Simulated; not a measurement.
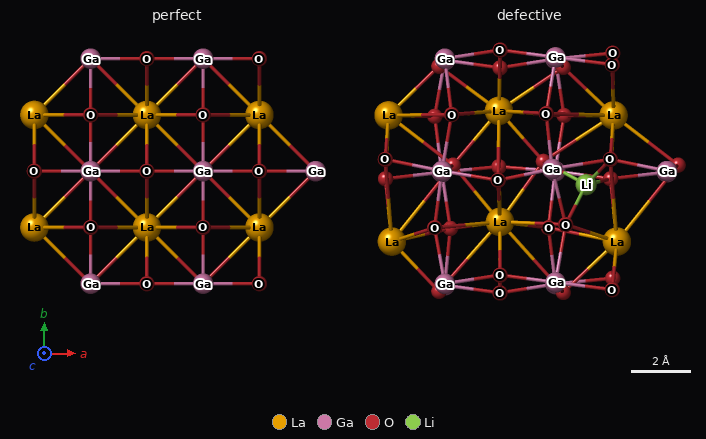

Left: perfect LaGaO3. Right: the same region with a pair of point defects, after relaxing the atoms in a supercell of 40 sites. The picture is a ball-and-stick view of the atoms within 5.4 Å of one point, in a slice 4.2 Å thick across the line of sight, seen along the c axis.

All numbers below come from DFT, PBEsol, PAW, plane waves. (plane-wave cutoff 420 eV; k-point mesh 1 × 1 × 1; mesh shifted by (0.25, 0.25, 0.25); no spin polarisation) Fermi-Dirac smearing of 0.01 eV. A uniform background neutralises the charged cell. The axes drawn are those of the host's conventional cell.

Which defect is it?

An oxygen atom is replaced by lithium and an extra oxygen atom is put between the host's atoms (an interstitial), the two sites 1.9 Å apart.

The charge state of the cell is +1.

What does the relaxation do around it?

In the host the O atom has 2 Ga at 1.93 Å; the Li atom ends with 4 O at 1.70 to 1.96 Å. The O atom starts at a place that has, in the undisturbed host, about 4 O at 1.93 to 1.94 Å, 2 La at 1.93 Å around it and ends with 1 Li at 1.70 Å. Of the host's atoms, an oxygen atom moves furthest from its site, by 0.62 Å. The Li atom itself moves about 1.18 Å from where it was put, the exact value depending on how a shift of the host is counted. The O atom itself moves about 1.55 Å from where it was put, the exact value depending on how a shift of the host is counted.

Limits of the set-up: the periodic images lie only 7.7 Å apart, so the values are limited by the cell's size; the cell is charged, on a uniform background, and energies carry no finite-size correction.

Timing: the PBEsol relaxation behind this (41 atoms in its input) took 1.7 min of wall time on 8 threads of AMD EPYC 7R43. The command was `dft run in.yaml --threads 8 --pin off --max-ram 13300MiB --runs-dir r --events-out ev --progress --plain`. The machine was shared with other jobs. The program was a development build.
